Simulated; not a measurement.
Nudged elastic band, with input and output: C2H5ClOSi

The run: nudged elastic band of C2H5ClOSi. Method and program: UKS PBE0-D4/def2-SVP.

It belongs to a series of runs on one base structure; here: band between the two ends. Figures and captions count atoms from 1; the log counts them from 0 in places.

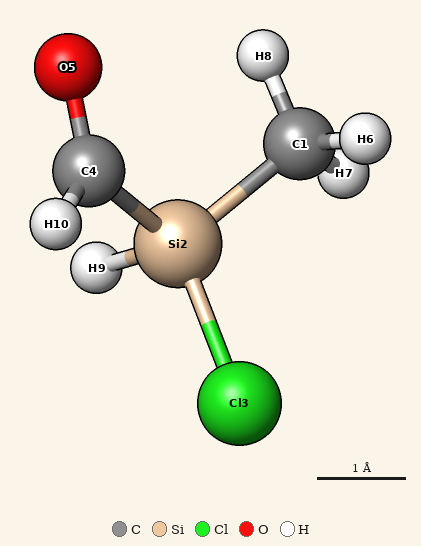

Figure 1. The input geometry (ball-and-stick view, seen at a tilt; atoms are numbered from 1 in the order of the input).

### Input
```yaml
crystal:
  periodic: [false, false, false]
  atoms:
    - { symbol: C, position_ang: [-0.688451, 1.252624, 0.109487] }
    - { symbol: Si, position_ang: [-0.2439, -0.44479, -0.507013] }
    - { symbol: Cl, position_ang: [0.452815, -0.399143, -2.462542] }
    - { symbol: C, position_ang: [1.161344, -1.151938, 0.607874] }
    - { symbol: O, position_ang: [1.09667, -0.980201, 1.800954] }
    - { symbol: H, position_ang: [0.128102, 1.963082, -0.087746] }
    - { symbol: H, position_ang: [-1.606853, 1.630012, -0.363067] }
    - { symbol: H, position_ang: [-0.842372, 1.194363, 1.198876] }
    - { symbol: H, position_ang: [-1.394688, -1.39204, -0.450614] }
    - { symbol: H, position_ang: [2.020431, -1.723069, 0.156691] }
magnetization:
  spin_polarized: true
basis:
  gaussian: { orbitals: def2-SVP }
hamiltonian:
  xc: pbe0
  dispersion: d4
neb:
  order_check: false
  images: 4
  f_tol: 0.05
  max_iterations: 25
  climbing: false
  final_atoms:
    - { symbol: C, position_ang: [-0.6991862, 1.21124315, 0.14775356] }
    - { symbol: Si, position_ang: [-0.44918937, -0.49621327, -0.57076817] }
    - { symbol: Cl, position_ang: [0.19677949, -0.32457833, -2.54233328] }
    - { symbol: C, position_ang: [0.91235111, -1.56592874, 0.24112005] }
    - { symbol: O, position_ang: [1.68933765, -0.85102641, 1.01676032] }
    - { symbol: H, position_ang: [0.25524781, 1.75854904, 0.16647567] }
    - { symbol: H, position_ang: [-1.42406719, 1.7915597, -0.44293027] }
    - { symbol: H, position_ang: [-1.07402754, 1.13685883, 1.1811277] }
    - { symbol: H, position_ang: [-1.71040554, -1.2902264, -0.57625188] }
    - { symbol: H, position_ang: [2.38625779, -1.42133758, 1.3819463] }
  initial_path:
    images:
      - { positions_ang: [[-0.688451, 1.252624, 0.109487], [-0.2439, -0.44479, -0.507013], [0.452815, -0.399143, -2.462542], [1.161344, -1.151938, 0.607874], [1.09667, -0.980201, 1.800954], [0.128102, 1.963082, -0.087746], [-1.606853, 1.630012, -0.363067], [-0.842372, 1.194363, 1.198876], [-1.394688, -1.39204, -0.450614], [2.020431, -1.723069, 0.156691]] }
      - { positions_ang: [[-0.6826191, 1.22419061, 0.11075089], [-0.25833231, -0.44327733, -0.5286381], [0.33086721, -0.32999989, -2.50485479], [1.1950246, -1.17778105, 0.48913603], [1.20214196, -0.98023991, 1.67436517], [0.12598144, 1.95243036, -0.03540818], [-1.57601536, 1.6454889, -0.39636026], [-0.89839403, 1.18843194, 1.17886033], [-1.42220029, -1.35972432, -0.46534397], [2.06664389, -1.77061931, 0.48039288]] }
      - { positions_ang: [[-0.6767872, 1.19575721, 0.11201478], [-0.27276461, -0.44176466, -0.5502632], [0.20891942, -0.26085678, -2.54716758], [1.22870519, -1.20362409, 0.37039805], [1.30761392, -0.98027882, 1.54777634], [0.12386087, 1.94177873, 0.01692965], [-1.54517773, 1.6609658, -0.42965352], [-0.95441606, 1.18250087, 1.15884467], [-1.44971258, -1.32740864, -0.48007395], [2.11285678, -1.81816962, 0.80409476]] }
      - { positions_ang: [[-0.67893424, 1.18748104, 0.11966809], [-0.31382249, -0.45204931, -0.56301423], [0.15771232, -0.24594385, -2.56312583], [1.17890661, -1.28642224, 0.29704726], [1.42614745, -0.95444391, 1.3909376], [0.14929003, 1.90087214, 0.06777398], [-1.50862057, 1.69327534, -0.44562617], [-1.00074717, 1.17100004, 1.15529501], [-1.51285609, -1.30704592, -0.50520152], [2.18602214, -1.75782334, 1.04914582]] }
      - { positions_ang: [[-0.68906022, 1.1993621, 0.13371083], [-0.38150593, -0.47413129, -0.5668912], [0.1772459, -0.28526109, -2.55272956], [1.04562886, -1.42617549, 0.26908366], [1.55774255, -0.90273516, 1.20384896], [0.20226892, 1.82971059, 0.11712483], [-1.46634388, 1.74241752, -0.44427822], [-1.03738735, 1.15392944, 1.16821135], [-1.61163082, -1.29863616, -0.5407267], [2.28613996, -1.58958046, 1.21554606]] }
      - { positions_ang: [[-0.6991862, 1.21124315, 0.14775356], [-0.44918937, -0.49621327, -0.57076817], [0.19677949, -0.32457833, -2.54233328], [0.91235111, -1.56592874, 0.24112005], [1.68933765, -0.85102641, 1.01676032], [0.25524781, 1.75854904, 0.16647567], [-1.42406719, 1.7915597, -0.44293027], [-1.07402754, 1.13685883, 1.1811277], [-1.71040554, -1.2902264, -0.57625188], [2.38625779, -1.42133758, 1.3819463]] }
```

Run on 2 threads of Intel Xeon @ 2.50GHz (Skylake/Cascade Lake), 189 GiB of memory available, shared host.

Command:
```bash
dft run input.yaml --threads 2 --pin off --max-ram 3072MiB --backend cpu --events-out ev --progress --plain --runs-dir out
```

### Log
```
Engine: dft, x86_64-unknown-linux-gnu
Functional definition: PBE0
  parameter a = 0.25
  parameter kappa = 0.804
  parameter beta = 0.06672455060314922
  exchange = (1 - a)*pbe_x(kappa = kappa, mu = beta*pi^2/3) + a*exact_x
  correlation = pbe_c(beta = beta)
1089 factors; integrals over basis functions are off by at most 3.6e-4 eV
mean field evaluation 1: about -24576.3234 eV, gradient 3.6e1 eV
mean field evaluation 2: about -24569.3009 eV, gradient 5.4e1 eV
mean field evaluation 4: about -24582.0215 eV, gradient 2.1e0 eV
mean field evaluation 8: about -24582.0581 eV, gradient 4.3e-2 eV
mean field evaluation 16: about -24582.0581 eV, gradient 3.7e-5 eV
mean field -24582.05810872 eV, -903.3739731780 hartree, gradient 3.7e-5 eV, S^2 0.000000; 0 other end points of the search recorded, 0 dependent functions left out
the calculation of the forces begins
reference -24582.05813304 eV, -903.3739740719 hartree; 28, 28 occupied and 75, 75 virtual orbitals, 1089 factors
1091 factors; integrals over basis functions are off by at most 7.9e-4 eV
mean field evaluation 32: about -24579.5595 eV, gradient 8.4e-5 eV
mean field -24579.60511815 eV, -903.2838274372 hartree, gradient 2.1e-5 eV, S^2 0.329164; 3 other end points of the search recorded, 0 dependent functions left out
[... from here on the field's lines of each further geometry are left out, up to the last ...]
NEB iter   1: max|band force component| = 1.043e1 eV/Å  barrier→ = 4.6061 eV  barrier← = 2.1534 eV  Δτ_max = 0.1931 Å  (455 SCF iters)
NEB iter   2: max|band force component| = 2.502e0 eV/Å  barrier→ = 3.7998 eV  barrier← = 1.3471 eV  Δτ_max = 0.1967 Å  (194 SCF iters)
NEB iter   3: max|band force component| = 1.300e0 eV/Å  barrier→ = 3.6012 eV  barrier← = 1.1485 eV  Δτ_max = 0.2000 Å  (164 SCF iters)
NEB iter   4: max|band force component| = 1.831e0 eV/Å  barrier→ = 3.5372 eV  barrier← = 1.0845 eV  Δτ_max = 0.1005 Å  (163 SCF iters)
NEB iter   5: max|band force component| = 1.799e0 eV/Å  barrier→ = 3.3110 eV  barrier← = 0.8583 eV  Δτ_max = 0.0504 Å  (158 SCF iters)
NEB iter   6: max|band force component| = 1.478e0 eV/Å  barrier→ = 3.2575 eV  barrier← = 0.8048 eV  Δτ_max = 0.0502 Å  (152 SCF iters)
NEB iter   7: max|band force component| = 9.474e-1 eV/Å  barrier→ = 3.1265 eV  barrier← = 0.6738 eV  Δτ_max = 0.1006 Å  (155 SCF iters)
NEB iter   8: max|band force component| = 1.010e0 eV/Å  barrier→ = 2.9772 eV  barrier← = 0.5245 eV  Δτ_max = 0.0996 Å  (152 SCF iters)
NEB iter   9: max|band force component| = 4.179e-1 eV/Å  barrier→ = 2.7450 eV  barrier← = 0.2923 eV  Δτ_max = 0.1635 Å  (155 SCF iters)
NEB iter  10: max|band force component| = 4.064e-1 eV/Å  barrier→ = 2.7304 eV  barrier← = 0.2777 eV  Δτ_max = 0.1465 Å  (158 SCF iters)
NEB iter  11: max|band force component| = 3.150e-1 eV/Å  barrier→ = 2.7138 eV  barrier← = 0.2611 eV  Δτ_max = 0.0320 Å  (148 SCF iters)
NEB iter  12: max|band force component| = 3.155e-1 eV/Å  barrier→ = 2.7167 eV  barrier← = 0.2640 eV  Δτ_max = 0.0161 Å  (140 SCF iters)
NEB iter  13: max|band force component| = 5.701e-2 eV/Å  barrier→ = 2.7286 eV  barrier← = 0.2759 eV  Δτ_max = 0.0321 Å  (147 SCF iters)
the calculation of the forces begins
reference -24579.60232866 eV, -903.2837249255 hartree; 28, 28 occupied and 75, 75 virtual orbitals, 1091 factors
1091 factors; integrals over basis functions are off by at most 9.1e-4 eV
mean field evaluation 640: about -24579.2168 eV, gradient 1.8e0 eV
mean field -24579.34977058 eV, -903.2744435872 hartree, gradient 1.8e-5 eV, S^2 0.443232; 7 other end points of the search recorded, 0 dependent functions left out
the calculation of the forces begins
reference -24579.34979583 eV, -903.2744445150 hartree; 28, 28 occupied and 75, 75 virtual orbitals, 1091 factors
NEB iter  14: max|band force component| = 3.855e-2 eV/Å  barrier→ = 2.7111 eV  barrier← = 0.2584 eV  Δτ_max = 0.0000 Å  (373 SCF iters)
```

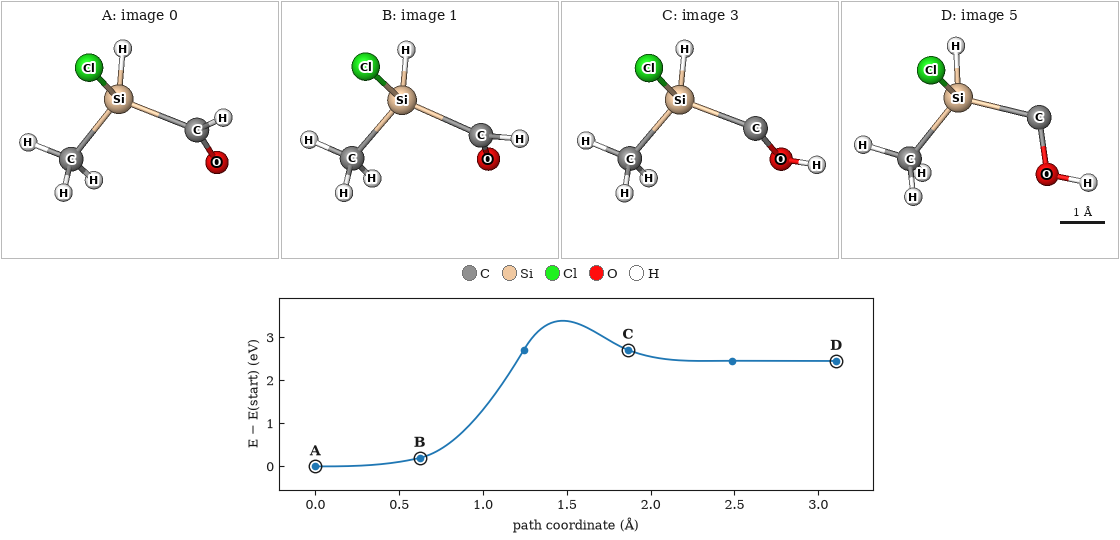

Figure 2. Images of the last band (counted from 0; ball-and-stick, seen at a tilt) above the energy along the path; the line is a cubic interpolation that uses the forces. The highest image is number 3, 2.711 eV above the start and 0.258 eV above the end; the end lies 2.453 eV above the start. The path is 3.11 Å long. The band converged in 14 iterations.

```
Total energy: -24579.54392476 eV, -903.2815786217 hartree
Atom 0 at    -0.680832     1.255939     0.100811 Å, force    -0.091787     0.043553    -0.023065 eV/Å
Atom 1 at    -0.311098    -0.412168    -0.643532 Å, force    -0.224809     0.097668    -0.007901 eV/Å
Atom 2 at     0.082628    -0.201215    -2.669032 Å, force    -0.016965    -0.001032     0.044128 eV/Å
Atom 3 at     1.213759    -1.185385     0.118369 Å, force    -0.384313     0.194862    -0.983147 eV/Å
Atom 4 at     1.302503    -1.233512     1.425296 Å, force     1.074264    -0.535468    -0.500993 eV/Å
Atom 5 at     0.139656     1.959385    -0.104450 Å, force    -0.000493     0.002673    -0.002185 eV/Å
Atom 6 at    -1.611047     1.671379    -0.311816 Å, force    -0.025457     0.079429     0.014278 eV/Å
Atom 7 at    -0.788863     1.150009     1.191810 Å, force    -0.018351     0.020361     0.007430 eV/Å
Atom 8 at    -1.437216    -1.379623    -0.500500 Å, force    -0.105510     0.002717    -0.031909 eV/Å
Atom 9 at     2.173610    -1.675908     1.395944 Å, force    -0.206578     0.095236     1.483365 eV/Å
Dipole moment:     0.050823     0.057342     0.556440 e Å
this run last wrote the band of iteration 14 to [file]
```

### The last band as extended XYZ (Å, eV, eV/Å)
```
10
Properties=species:S:1:pos:R:3:forces:R:3 image=0 energy=-24582.25501
C    -0.6885    1.2526    0.1095    0.0000   0.0015   0.0025
Si   -0.2439   -0.4448   -0.5070   -0.0014  -0.0010  -0.0001
Cl    0.4528   -0.3991   -2.4625   -0.0015   0.0006  -0.0002
C     1.1613   -1.1519    0.6079    0.0062  -0.0075   0.0057
O     1.0967   -0.9802    1.8010   -0.0008   0.0005  -0.0091
H     0.1281    1.9631   -0.0877   -0.0005  -0.0006   0.0001
H    -1.6069    1.6300   -0.3631    0.0008   0.0009   0.0006
H    -0.8424    1.1944    1.1989   -0.0006  -0.0005  -0.0039
H    -1.3947   -1.3920   -0.4506    0.0014   0.0011   0.0004
H     2.0204   -1.7231    0.1567   -0.0037   0.0050   0.0039
10
Properties=species:S:1:pos:R:3:forces:R:3 image=1 energy=-24582.05687
C    -0.6201    1.2321    0.1050    0.0346  -0.0250  -0.0162
Si   -0.1993   -0.4534   -0.5871    0.1176  -0.0445   0.0939
Cl    0.1592   -0.2647   -2.6291    0.1826  -0.1008   0.1048
C     1.2031   -1.1848    0.5837   -0.1996   0.1412   0.4527
O     0.8373   -1.0077    1.7227   -0.3413   0.1317   0.2908
H     0.1756    1.9594   -0.1134    0.0297   0.0025   0.0146
H    -1.5584    1.6149   -0.3286    0.0594  -0.0985  -0.0331
H    -0.7445    1.1561    1.1953    0.0373  -0.0186   0.0089
H    -1.3569   -1.3875   -0.4494    0.1417  -0.0411   0.0460
H     2.1869   -1.7156    0.5038   -0.0620   0.0531  -0.9623
10
Properties=species:S:1:pos:R:3:forces:R:3 image=2 energy=-24579.54479
C    -0.6489    1.2468    0.1049    0.1895  -0.1905   0.0227
Si   -0.2559   -0.4323   -0.6464    0.6660  -0.2932  -0.0295
Cl    0.0867   -0.1989   -2.6771    0.0347  -0.0154  -0.0744
C     1.3097   -1.2523    0.3776    1.2481  -0.6048   2.9945
O     0.9900   -1.0992    1.5653   -3.4191   1.7133   1.5791
H     0.1639    1.9587   -0.0998    0.0323   0.0121   0.0189
H    -1.5811    1.6686   -0.3146    0.1364  -0.2401  -0.0428
H    -0.7723    1.1531    1.1939    0.0536  -0.0355   0.0184
H    -1.4235   -1.3641   -0.4948    0.3390  -0.0101   0.1129
H     2.2145   -1.7315    0.9940    0.7195  -0.3359  -4.5998
10
Properties=species:S:1:pos:R:3:forces:R:3 image=3 energy=-24579.54390
C    -0.6808    1.2559    0.1008   -0.0918   0.0436  -0.0231
Si   -0.3111   -0.4122   -0.6435   -0.2248   0.0977  -0.0079
Cl    0.0826   -0.2012   -2.6690   -0.0170  -0.0010   0.0441
C     1.2138   -1.1854    0.1184   -0.3843   0.1949  -0.9831
O     1.3025   -1.2335    1.4253    1.0743  -0.5355  -0.5010
H     0.1397    1.9594   -0.1045   -0.0005   0.0027  -0.0022
H    -1.6110    1.6714   -0.3118   -0.0255   0.0794   0.0143
H    -0.7889    1.1500    1.1918   -0.0184   0.0204   0.0074
H    -1.4372   -1.3796   -0.5005   -0.1055   0.0027  -0.0319
H     2.1736   -1.6759    1.3959   -0.2066   0.0952   1.4834
10
Properties=species:S:1:pos:R:3:forces:R:3 image=4 energy=-24579.79771
C    -0.6768    1.2193    0.1296    0.0014  -0.0001   0.0014
Si   -0.3764   -0.4596   -0.6374   -0.0008  -0.0005   0.0006
Cl    0.0935   -0.2136   -2.6455    0.0005   0.0003  -0.0001
C     1.0714   -1.4769    0.0848   -0.0027  -0.0053  -0.0016
O     1.5169   -0.9642    1.2050    0.0051   0.0047  -0.0033
H     0.2001    1.8687   -0.0138    0.0014  -0.0023   0.0030
H    -1.5513    1.7138   -0.3196    0.0014   0.0012  -0.0013
H    -0.8523    1.1113    1.2119   -0.0027  -0.0014  -0.0002
H    -1.5843   -1.3335   -0.5540   -0.0039   0.0002  -0.0015
H     2.2422   -1.5165    1.5420    0.0003   0.0033   0.0031
10
Properties=species:S:1:pos:R:3:forces:R:3 image=5 energy=-24579.80231
C    -0.6992    1.2112    0.1478    0.0064   0.0013  -0.0020
Si   -0.4492   -0.4962   -0.5708   -0.0066  -0.0119   0.0004
Cl    0.1968   -0.3246   -2.5423    0.0034   0.0045  -0.0022
C     0.9124   -1.5659    0.2411    0.0015   0.0054   0.0068
O     1.6893   -0.8510    1.0168   -0.0120  -0.0065  -0.0084
H     0.2552    1.7585    0.1665    0.0019   0.0028   0.0016
H    -1.4241    1.7916   -0.4429   -0.0024   0.0008  -0.0025
H    -1.0740    1.1369    1.1811   -0.0014  -0.0026   0.0017
H    -1.7104   -1.2902   -0.5763    0.0019   0.0036   0.0031
H     2.3863   -1.4213    1.3819    0.0074   0.0027   0.0014
```

### Key numbers

| quantity | value |
| --- | --- |
| outcome | converged |
| highest image above the start | 2.711 eV |
| highest image above the end | 0.258 eV |
| wall time | 10 min (CPU time 19 min) |
| peak memory | 0.38 GiB |

### Remarks

⟨S²⟩ is 0.44 against 0.00 for a pure state: the solution is spin-contaminated. Whether the highest image is a saddle point, and of what order, was not checked.
